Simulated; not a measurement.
# In₂S₂ 4 layers from above and from the side

In₂S₂ 4 layers; a = 3.880 Å in the plane. The picture shows the structure after relaxing cell and atoms with PBE with D3(BJ) dispersion.

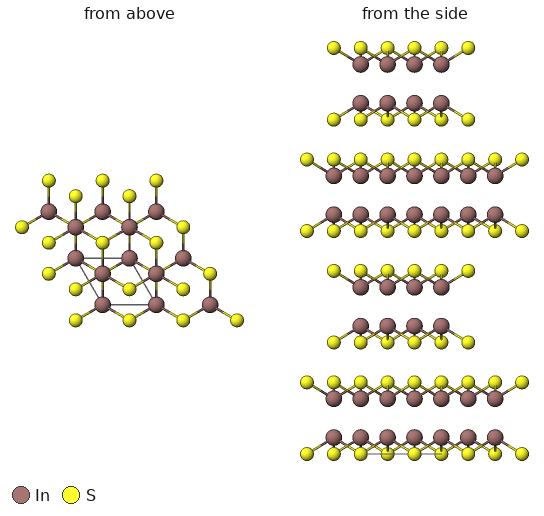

Eight layers lie on one another. The gap between them, from the highest nuclei of one to the lowest of the next, measures 2.80 or 2.88 Å, and no bonds cross it. Atoms on its two sides lie straight above one another. Around each In lie three S, 2.53–2.54 Å away.

The run (cell relaxation, PBE-D3(BJ), InS, 16 atoms, k-mesh 12×12×1, cutoff 420 eV) took 7.5 min on 4 threads of AMD EPYC 9R14 (Zen 4), shared host.
